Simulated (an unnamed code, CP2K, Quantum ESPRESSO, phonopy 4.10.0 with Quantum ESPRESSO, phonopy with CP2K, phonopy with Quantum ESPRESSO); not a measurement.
## HfTe3Pb (Pm-3m): converging finite-displacement phonons

Aim: how the phonons of HfTe3Pb (Pm-3m) from displaced cells move with one setting.

Method: DFT LDA, scalar-relativistic, plane waves, JTH PAW pseudopotentials (first level), in Quantum ESPRESSO 7.5.

The structure was built from a prototype and need not be the compound's stable phase.

## Step 1: The structure

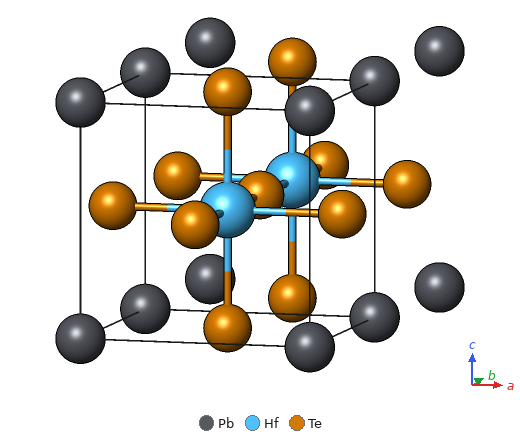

The starting structure, seen slightly off an axis (lead dark grey, hafnium blue, tellurium orange). 1×2×1 cells are drawn. Some periodic images of atoms are drawn too.

## Step 2: A first look

A cheap run with smearing and empty bands tells whether the crystal has a gap, which sets the smearing width and the k meshes later on.

This step: DFT LDA, scalar-relativistic, plane waves, PAW; PAW set soft_1 (unnamed code).

input.yaml

```yaml
crystal:
  lattice:
    - [5.6648, 0.0, 0.0]
    - [0.0, 5.6648, 0.0]
    - [0.0, 0.0, 5.6648]
  atoms:
    - { symbol: Pb, position: [0.0, 0.0, 0.0] }
    - { symbol: Hf, position: [0.5, 0.5, 0.5] }
    - { symbol: Te, position: [0.5, 0.5, 0.0] }
    - { symbol: Te, position: [0.5, 0.0, 0.5] }
    - { symbol: Te, position: [0.0, 0.5, 0.5] }
kpoints:
  mp_grid: { grid: [4, 4, 4] }
hamiltonian:
  xc: lda
  pseudopotentials: { kind: paw, paw: { folder: soft_1 }, xc_functional: pbe }
scf:
  occupations: { method: gaussian, width: 0.1 }
output:
  forces: true
  stress: true
  eigenvalues: true
```

The run is started by

```
$ dft run input.yaml --threads 4 --pin off --max-ram 9216MiB --backend cpu --events-out ev --progress --plain --runs-dir out
```

Numbers of over 12 decimals in the logs are rounded to 6 here.

The program printed:

```text
Engine: dft, aarch64-unknown-linux-gnu
Pseudopotentials: kind: paw
Pseudopotential: Pb, paw, valence charge 14, recommended cutoff 420 eV (normal), soft_1/Pb.paw
Pseudopotential: Hf, paw, valence charge 26, recommended cutoff 420 eV (normal), soft_1/Hf.paw
Pseudopotential: Te, paw, valence charge 16, recommended cutoff 420 eV (normal), soft_1/Te.paw
Functional definition: SPW92
  exchange = slater_x
  correlation = pw_c
Crystal: 5 atoms, lattice volume = 181.783 Å³
Basis set: ecut = 420 eV, 3575 PW (Γ)
Bands: 53, of which v1, the nominal top of the filled ones, is band 44 counted from 1 (43 counted from 0)
Symmetry: 48 space group operations
Space group: Pm-3m (ITA 221), of the structure as read, at distance tolerance 5.7e-5 Å
k-points: 10 of 64
Non-local potential: Pb, projectors of the file, l = 0: 2, l = 1: 2, l = 2: 2, l = 3: 1
Non-local potential: Hf, projectors of the file, l = 0: 3, l = 1: 2, l = 2: 2, l = 3: 3
[...]
--- Forces (eV/Å), atoms counted from 1 ---
  atom   1  Pb    -0.00000000     0.00000000     0.00000000
  atom   2  Hf     0.00000000     0.00000000     0.00000000
  atom   3  Te     0.00000000    -0.00000000    -0.00000000
  atom   4  Te     0.00000000    -0.00000000    -0.00000000
  atom   5  Te     0.00000000     0.00000000    -0.00000000
  max |Σ_I F_I| component: 1.53e-28 eV/Å
--- Stress (GPa, compression-positive) ---
       -5.108338      -0.000000       0.000000
       -0.000000      -5.108338       0.000000
        0.000000       0.000000      -5.108338
  P = ⅓ Tr σ = -5.1083 GPa (-51.083 kbar)
--- Band table (eV; the first three rows and the last of 10) ---
  k-point 0: bands = [... 40 lower, 7.0199, 7.2436, 7.2436, 7.2436, 8.0791, 8.0791, 8.0791, 9.8912, ... 5 higher]
  k-point 1: bands = [... 40 lower, 6.3844, 6.7825, 7.2907, 7.2907, 8.0998, 8.7955, 8.9843, 8.9843, ... 5 higher]
  k-point 2: bands = [... 40 lower, 6.4263, 6.5795, 7.4672, 7.4672, 7.9006, 8.1209, 8.8807, 8.8807, ... 5 higher]
  k-point 9: bands = [... 40 lower, 4.6925, 8.3125, 8.3125, 8.3125, 8.9633, 8.9633, 8.9633, 11.3681, ... 5 higher]
[key lines of the parts left out:]
SCF converged after 12 iterations
Free energy (F): -47563.906348 eV
Fermi energy:    8.034722 eV
```

It took 2.8 s on 4 threads of Arm Neoverse V1, shared host; peak memory 0.54 GiB; 10 s of CPU time.

Worked out from the results:

* pressure: -5.108 GPa
* volume per atom: 36.36 Å³
* gap on the k-mesh: 0 eV

No gap opens on this mesh, so smearing is kept; the start stands at -5.1 GPa.

## Step 3: The level's own cell, Quantum ESPRESSO LDA

A level has its own equilibrium cell, which is sought here; levels that aren't relaxed below take the first one's cell. Plane waves with JTH PAW potentials: the basis doesn't move with the atoms and converges with the cutoff.

This step: DFT LDA, scalar-relativistic, plane waves, JTH PAW pseudopotentials (Quantum ESPRESSO 7.5).

relax.py

```python
import os
import numpy as np
from ase.io import read, write
from ase.calculators.espresso import Espresso, EspressoProfile
from ase.constraints import FixSymmetry
from ase.optimize import BFGS
from ase.filters import FrechetCellFilter

def calculator(label):
    return Espresso(profile=EspressoProfile(command='mpirun -n 4 pw.x -nk 4', pseudo_dir=os.path.abspath('pseudo')), directory=label,
                    pseudopotentials={'Pb': 'Pb.upf', 'Hf': 'Hf.upf', 'Te': 'Te.upf'}, kpts=(6, 6, 6),
                    input_data=dict(ecutwfc=54.0, ecutrho=270.0, occupations='smearing', smearing='fd', degauss=0.00735, conv_thr=1e-10,
                                    mixing_beta=0.7, electron_maxstep=200, tprnfor=True, tstress=True))

atoms = read('POSCAR')
atoms.set_constraint(FixSymmetry(atoms, symprec=1e-3))
atoms.calc = calculator('relax')
opt = BFGS(FrechetCellFilter(atoms), trajectory='relax.traj')
if not opt.run(fmax=0.002, steps=80):
    raise RuntimeError('relaxation not converged')
print('cell', atoms.cell.cellpar().round(4), 'volume per atom', round(atoms.get_volume() / len(atoms), 4))
```

POSCAR

```
Pb Hf Te
 1.0000000000000000
     5.6647999999999996    0.0000000000000000    0.0000000000000000
     0.0000000000000000    5.6647999999999996    0.0000000000000000
     0.0000000000000000    0.0000000000000000    5.6647999999999996
 Pb  Hf  Te 
   1   1   3
Direct
  0.0000000000000000  0.0000000000000000  0.0000000000000000
  0.5000000000000000  0.5000000000000000  0.5000000000000000
  0.5000000000000000  0.5000000000000000  0.0000000000000000
  0.5000000000000000  0.0000000000000000  0.5000000000000000
  0.0000000000000000  0.5000000000000000  0.5000000000000000
```

The run is started by

```
$ python relax.py
```

The program printed:

```text
[clock times left out]
Step          Energy          fmax
BFGS:    0   -35106.621941        1.147309
BFGS:    1   -35106.675366        1.059627
BFGS:    2   -35106.943023        0.181416
BFGS:    3   -35106.951471        0.022877
BFGS:    4   -35106.951381        0.000179
cell [ 5.4549  5.4549  5.4549 90.     90.     90.    ] volume per atom 32.4638
```

Step by step:

| step | energy less that of the first step (eV) | volume (Å³) |
| --- | --- | --- |
| 1 | 0.0000 | 181.78 |
| 2 | -0.0534 | 180.00 |
| 3 | -0.3211 | 159.83 |
| 4 | -0.3295 | 162.64 |
| 5 | -0.3294 | 162.32 |

| conventional cell, symmetrised | before | after | change |
| --- | --- | --- | --- |
| a (Å) | 5.665 | 5.455 | -3.7 % |
| b (Å) | 5.665 | 5.455 | -3.7 % |
| c (Å) | 5.665 | 5.455 | -3.7 % |
| volume (Å³/atom) | 36.36 | 32.46 | -10.7 % |

The relaxed structure:

```cif
data_structure
_symmetry_space_group_name_H-M 'P 1'
_symmetry_Int_Tables_number 1
_cell_length_a 5.4549
_cell_length_b 5.4549
_cell_length_c 5.4549
_cell_angle_alpha 90.000
_cell_angle_beta 90.000
_cell_angle_gamma 90.000
_cell_volume 162.32
loop_
_atom_site_label
_atom_site_type_symbol
_atom_site_fract_x
_atom_site_fract_y
_atom_site_fract_z
_atom_site_occupancy
Pb1 Pb 0.00000 0.00000 0.00000 1
Hf2 Hf 0.50000 0.50000 0.50000 1
Te3 Te 0.50000 0.50000 0.00000 1
Te4 Te 0.50000 0.00000 0.50000 1
Te5 Te 0.00000 0.50000 0.50000 1
```

Numbers from this step:

```
volume per atom : 32.46 Å³
```

The cutoff is raised for this step, since the stress converges more slowly than the forces and a low one would shrink the cell.

## Step 4: Forces on displaced atoms, Quantum ESPRESSO LDA (own cell)

At the zone centre all cells move alike, so single atoms of the unit cell are moved, by 0.02 Å along the few directions that symmetry leaves unlike. A plane-wave run of another program serves as the yardstick of the series.

forces.py

```python
import os
import numpy as np
from ase.io import read, write
from ase.calculators.espresso import Espresso, EspressoProfile
from glob import glob

def calculator(label):
    return Espresso(profile=EspressoProfile(command='mpirun -n 4 pw.x -nk 4', pseudo_dir=os.path.abspath('pseudo')), directory=label,
                    pseudopotentials={'Pb': 'Pb.upf', 'Hf': 'Hf.upf', 'Te': 'Te.upf'}, kpts=(6, 6, 6),
                    input_data=dict(ecutwfc=40.0, ecutrho=200.0, occupations='smearing', smearing='fd', degauss=0.00735, conv_thr=1e-10,
                                    mixing_beta=0.7, electron_maxstep=200, tprnfor=True, tstress=False))

forces = []
for name in sorted(glob('POSCAR-*')):
    atoms = read(name, format='vasp')
    atoms.calc = calculator(name.replace('POSCAR', 'disp'))
    forces.append(atoms.get_forces())
    print(name, 'energy', round(atoms.get_potential_energy(), 6), 'eV  largest force', round(float(abs(forces[-1]).max()), 5), 'eV/A', flush=True)
np.save('forces.npy', np.array(forces))
```

POSCAR

```
Pb Hf Te
 1.0000000000000000
     5.4549397000000024    0.0000000000000000    0.0000000000000000
     0.0000000000000000    5.4549397000000024    0.0000000000000000
     0.0000000000000000    0.0000000000000000    5.4549397000000024
 Pb  Hf  Te 
   1   1   3
Direct
  0.0000000000000000  0.0000000000000000  0.0000000000000000
  0.4999999999999999  0.4999999999999999  0.4999999999999999
  0.4999999999999999  0.4999999999999999  0.0000000000000000
  0.4999999999999999  0.0000000000000000  0.4999999999999999
  0.0000000000000000  0.4999999999999999  0.4999999999999999
```

displace.py

```python
import phonopy
from phonopy.interface.calculator import read_crystal_structure, write_supercells_with_displacements

cell, info = read_crystal_structure('POSCAR', interface_mode='vasp')
ph = phonopy.Phonopy(cell, supercell_matrix=[1, 1, 1], primitive_matrix='P')
ph.generate_displacements(distance=0.02)
write_supercells_with_displacements('vasp', ph.supercell, ph.supercells_with_displacements)
ph.save('phonopy_disp.yaml')
print(len(ph.supercells_with_displacements), 'displaced supercells of', len(ph.supercell), 'atoms')
```

The run is started by

```
$ python displace.py
$ python forces.py
```

The program printed:

```text
POSCAR-001 energy -35106.91475 eV  largest force 0.04791 eV/A
POSCAR-002 energy -35106.912975 eV  largest force 0.19597 eV/A
POSCAR-003 energy -35106.913055 eV  largest force 0.19263 eV/A
```

Hardware: 4 MPI ranks.

The largest force components lie between 0.048 and 0.20 eV/Å. The forces are taken at 40 Ry, well under the cutoff of the relaxation, so they carry a larger basis error.

## Step 5: Force constants by phonopy, Quantum ESPRESSO LDA (own cell)

Forces over shifts give the constants, symmetry fills in the rest, and the drift of the forces is removed so that the acoustic modes vanish at Γ.

phonons.py

```python
import numpy as np
import phonopy

ph = phonopy.load('phonopy_disp.yaml', produce_fc=False, is_nac=False)
f = np.load('forces.npy')
ph.forces = f - f.mean(axis=1, keepdims=True)
ph.produce_force_constants()
ph.symmetrize_force_constants()
ph.run_qpoints([[0, 0, 0]])
print('THz', np.round(ph.qpoints.frequencies[0], 3))
ph.set_irreps([0, 0, 0], degeneracy_tolerance=0.05)
ph.show_irreps()
```

The run is started by

```
$ python phonons.py
```

The program printed:

```text
THz [-2.265 -2.265 -2.265 -2.001 -2.001 -2.001 -0.954 -0.954 -0.954 -0.
 -0.     0.     6.056  6.056  6.056]

-------------------------------
  Irreducible representations
-------------------------------
q-point: [0. 0. 0.]
Point group: m-3m
Point group at q-point: m-3m

Original rotation matrices:

     1         2         3         4         5         6
 --------  --------  --------  --------  --------  --------
  1  0  0  -1  0  0   0 -1  0   0  1  0  -1  0  0   1  0  0
  0  1  0   0 -1  0   1  0  0  -1  0  0   0 -1  0   0  1  0
  0  0  1   0  0 -1   0  0  1   0  0 -1   0  0  1   0  0 -1

     7         8         9        10        11        12
 --------  --------  --------  --------  --------  --------
  0  1  0   0 -1  0   1  0  0  -1  0  0   0 -1  0   0  1  0
 -1  0  0   1  0  0   0 -1  0   0  1  0  -1  0  0   1  0  0
  0  0  1   0  0 -1   0  0 -1   0  0  1   0  0 -1   0  0  1

    13        14        15        16        17        18
 --------  --------  --------  --------  --------  --------
 -1  0  0   1  0  0   0  1  0   0 -1  0   0  0  1   0  0 -1
  0  1  0   0 -1  0   1  0  0  -1  0  0   1  0  0  -1  0  0
  0  0 -1   0  0  1   0  0 -1   0  0  1   0  1  0   0 -1  0

    19        20        21        22        23        24
 --------  --------  --------  --------  --------  --------
  0  0  1   0  0 -1   0  0  1   0  0 -1   0  0  1   0  0 -1
  0 -1  0   0  1  0  -1  0  0   1  0  0   0  1  0   0 -1  0
  1  0  0  -1  0  0   0 -1  0   0  1  0  -1  0  0   1  0  0

    25        26        27        28        29        30
 --------  --------  --------  --------  --------  --------
  0  0 -1   0  0  1   0  0 -1   0  0  1   0  0 -1   0  0  1
  1  0  0  -1  0  0   0 -1  0   0  1  0  -1  0  0   1  0  0
  0 -1  0   0  1  0  -1  0  0   1  0  0   0  1  0   0 -1  0

    31        32        33        34        35        36
 --------  --------  --------  --------  --------  --------
  0  0 -1   0  0  1   0  1  0   0 -1  0   1  0  0  -1  0  0
[...]
37        38        39        40        41        42
 --------  --------  --------  --------  --------  --------
[...]
43        44        45        46        47        48
 --------  --------  --------  --------  --------  --------
[...]
Transformation matrix:

 1.000  0.000  0.000
 0.000  1.000  0.000
 0.000  0.000  1.000

Rotation matrices after transformation matrix:

     E         i        C4        S4       C4^2       sgh
 --------  --------  --------  --------  --------  --------
[...]
C4        S4       C4^2       sgh       C2        sgd
 --------  --------  --------  --------  --------  --------
[...]
C4^2       sgh       C2        sgd       C3        S6
 --------  --------  --------  --------  --------  --------
[...]
C2        sgd       C3        S6        C4        S4
 --------  --------  --------  --------  --------  --------
[...]
C3        S6        C2        sgd       C3        S6
 --------  --------  --------  --------  --------  --------
[...]
C4        S4        C3        S6        C4        S4
 --------  --------  --------  --------  --------  --------
[...]
0  1  0   0 -1  0   0  0  1   0  0 -1   0  0  1   0  0 -1
  1  0  0  -1  0  0   1  0  0  -1  0  0   0 -1  0   0  1  0

    C3        S6        C2        sgd       C3        S6
 --------  --------  --------  --------  --------  --------
  0 -1  0   0  1  0  -1  0  0   1  0  0   0 -1  0   0  1  0
  0  0  1   0  0 -1   0  0  1   0  0 -1   0  0 -1   0  0  1
 -1  0  0   1  0  0   0  1  0   0 -1  0   1  0  0  -1  0  0

    C2        sgd       C3        S6        C4        S4
 --------  --------  --------  --------  --------  --------
 -1  0  0   1  0  0   0  1  0   0 -1  0   1  0  0  -1  0  0
  0  0 -1   0  0  1   0  0 -1   0  0  1   0  0 -1   0  0  1
  0 -1  0   0  1  0  -1  0  0   1  0  0   0  1  0   0 -1  0

Character table:

  1 (  -2.265): T1u
    ( 3,   0.0) ( 3, 180.0) ( 1,   0.0) ( 1, 180.0) ( 1, 180.0) ( 1,   0.0)
    ( 1,   0.0) ( 1, 180.0) ( 1, 180.0) ( 1,   0.0) ( 1, 180.0) ( 1,   0.0)
    ( 1, 180.0) ( 1,   0.0) ( 1, 180.0) ( 1,   0.0) ( 0,   0.0) ( 0,   0.0)
    ( 1, 180.0) ( 1,   0.0) ( 0,   0.0) ( 0,   0.0) ( 1,   0.0) ( 1, 180.0)
    ( 0,   0.0) ( 0,   0.0) ( 1, 180.0) ( 1,   0.0) ( 0,   0.0) ( 0,   0.0)
    ( 1,   0.0) ( 1, 180.0) ( 0,   0.0) ( 0,   0.0) ( 1,   0.0) ( 1, 180.0)
    ( 0,   0.0) ( 0,   0.0) ( 1, 180.0) ( 1,   0.0) ( 0,   0.0) ( 0,   0.0)
    ( 1, 180.0) ( 1,   0.0) ( 0,   0.0) ( 0,   0.0) ( 1,   0.0) ( 1, 180.0)

  4 (  -2.001): T2u
    ( 3,   0.0) ( 3, 180.0) ( 1, 180.0) ( 1,   0.0) ( 1, 180.0) ( 1,   0.0)
    ( 1, 180.0) ( 1,   0.0) ( 1, 180.0) ( 1,   0.0) ( 1,   0.0) ( 1, 180.0)
    ( 1, 180.0) ( 1,   0.0) ( 1,   0.0) ( 1, 180.0) ( 0,   0.0) ( 0,   0.0)
    ( 1,   0.0) ( 1, 180.0) ( 0,   0.0) ( 0,   0.0) ( 1, 180.0) ( 1,   0.0)
    ( 0,   0.0) ( 0,   0.0) ( 1,   0.0) ( 1, 180.0) ( 0,   0.0) ( 0,   0.0)
    ( 1, 180.0) ( 1,   0.0) ( 0,   0.0) ( 0,   0.0) ( 1, 180.0) ( 1,   0.0)
    ( 0,   0.0) ( 0,   0.0) ( 1,   0.0) ( 1, 180.0) ( 0,   0.0) ( 0,   0.0)
    ( 1,   0.0) ( 1, 180.0) ( 0,   0.0) ( 0,   0.0) ( 1, 180.0) ( 1,   0.0)

  7 (  -0.954): T1u
[...]
10 (  -0.000): T1u
[...]
13 (   6.056): T1u
    ( 3,   0.0) ( 3, 180.0) ( 1,   0.0) ( 1, 180.0) ( 1, 180.0) ( 1,   0.0)
    ( 1,   0.0) ( 1, 180.0) ( 1, 180.0) ( 1,   0.0) ( 1, 180.0) ( 1,   0.0)
    ( 1, 180.0) ( 1,   0.0) ( 1, 180.0) ( 1,   0.0) ( 0,   0.0) ( 0,   0.0)
    ( 1, 180.0) ( 1,   0.0) ( 0,   0.0) ( 0,   0.0) ( 1,   0.0) ( 1, 180.0)
    ( 0,   0.0) ( 0,   0.0) ( 1, 180.0) ( 1,   0.0) ( 0,   0.0) ( 0,   0.0)
    ( 1,   0.0) ( 1, 180.0) ( 0,   0.0) ( 0,   0.0) ( 1,   0.0) ( 1, 180.0)
    ( 0,   0.0) ( 0,   0.0) ( 1, 180.0) ( 1,   0.0) ( 0,   0.0) ( 0,   0.0)
    ( 1, 180.0) ( 1,   0.0) ( 0,   0.0) ( 0,   0.0) ( 1,   0.0) ( 1, 180.0)
```

Numbers from this step:

```yaml
highest_optical_zone_centre_mode_no_lo_to_term: 202.0 cm⁻¹
lowest_optical_zone_centre_mode: -75.55 cm⁻¹
```

No LO-TO term; unit eigenvectors of the mass-weighted matrix. Modes at Γ, with each element's share of the kinetic energy (negative means imaginary):

| mode | frequency (cm⁻¹) | symmetry | Pb % | Hf % | Te % |
| --- | --- | --- | --- | --- | --- |
| 1 | -75.5 | T1u | 51 | 1 | 48 |
| 2 | -75.5 | T1u | 51 | 1 | 48 |
| 3 | -75.5 | T1u | 51 | 1 | 48 |
| 4 | -66.8 | T2u | 0 | 0 | 100 |
| 5 | -66.8 | T2u | 0 | 0 | 100 |
| 6 | -66.8 | T2u | 0 | 0 | 100 |
| 7 | -31.8 | T1u | 22 | 50 | 28 |
| 8 | -31.8 | T1u | 22 | 50 | 28 |
| 9 | -31.8 | T1u | 22 | 50 | 28 |
| 10 | 0.0 | T1u | 27 | 23 | 50 |
| 11 | 0.0 | T1u | 27 | 23 | 50 |
| 12 | 0.0 | T1u | 27 | 23 | 50 |
| 13 | 202.0 | T1u | 0 | 26 | 74 |
| 14 | 202.0 | T1u | 0 | 26 | 74 |
| 15 | 202.0 | T1u | 0 | 26 | 74 |

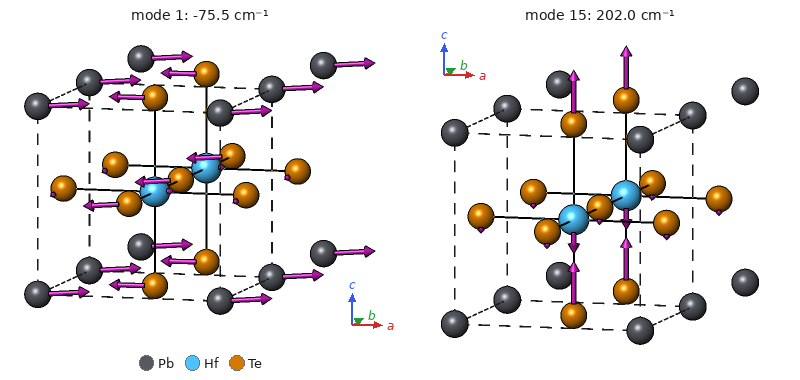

Displacement patterns of modes 1 and 15 at Γ; arrows are exaggerated. 1×2×1 cells are drawn. Some periodic images of atoms are drawn too.

The lowest optical mode at Γ is imaginary, 76i cm⁻¹.

## Step 6: Displaced cells, shift 0.02 Å

A small shift can drown in the noise of the forces and a large one picks up anharmonic terms, so the shift is scanned. Gaussian orbitals (DZVP-MOLOPT-SR-GTH) carry the states and a plane-wave grid the density; both limit the forces.

This step: DFT LDA, Gaussian and plane waves, DZVP-MOLOPT-SR-GTH basis, GTH pseudopotentials (CP2K 2026.2).

forces.py

```python
import os
import numpy as np
from ase.io import read, write
from ase.units import Rydberg
from ase.calculators.cp2k import CP2K
from glob import glob

INP = '''&FORCE_EVAL
 &DFT
  &XC
   &XC_FUNCTIONAL PADE
   &END
  &END
  &MGRID
   REL_CUTOFF 60
  &END
  &QS
   EPS_DEFAULT 1E-12
  &END
  &KPOINTS
   SCHEME MONKHORST-PACK 8 8 8
   GAMMA_CENTERED T
  &END
  &SCF
   EPS_SCF 2E-8
   SCF_GUESS ATOMIC
   ADDED_MOS 10
   &DIAGONALIZATION
   &END
   &MIXING
    METHOD BROYDEN_MIXING
    ALPHA 0.2
    NBUFFER 10
   &END
   &SMEAR
    METHOD FERMI_DIRAC
    ELECTRONIC_TEMPERATURE 1160
   &END
  &END
 &END
&END'''

def calculator(label):
    return CP2K(command='mpirun -n 4 cp2k.psmp -s', label=label, xc=None, basis_set='DZVP-MOLOPT-SR-GTH', basis_set_file='BASIS_MOLOPT',
                potential_file='GTH_POTENTIALS', pseudo_potential='GTH-PADE', cutoff=800 * Rydberg, max_scf=200,
                stress_tensor=False, print_level='MEDIUM', inp=INP)

forces = []
for name in sorted(glob('POSCAR-*')):
    atoms = read(name, format='vasp')
    atoms.calc = calculator(name.replace('POSCAR', 'disp'))
    forces.append(atoms.get_forces())
    print(name, 'energy', round(atoms.get_potential_energy(), 6), 'eV  largest force', round(float(abs(forces[-1]).max()), 5), 'eV/A', flush=True)
    atoms.calc.close()
np.save('forces.npy', np.array(forces))
```

POSCAR is that of step 4.

displace.py is that of step 4.

The run is started by

```
$ python displace.py
$ python forces.py
```

The program printed:

```text
POSCAR-001 energy -2121.288583 eV  largest force 0.0451 eV/A
POSCAR-002 energy -2121.286789 eV  largest force 0.18772 eV/A
POSCAR-003 energy -2121.286895 eV  largest force 0.18979 eV/A
```

Hardware: 4 MPI ranks.

The largest force components lie between 0.045 and 0.19 eV/Å.

(Continued in part 2 of 3.)

[Host names and launcher messages were left out of these logs when they were recorded.]

[Logs are printed without paths, hosts, clocks, repeated set-up lines and the standing remarks that a program may print on its own settings, such as how far it seeks lower states.]

[Hosts, paths, dates, database ids (printed as entryN), source tags and the programs' standing remarks are cut or masked in the printed files.]
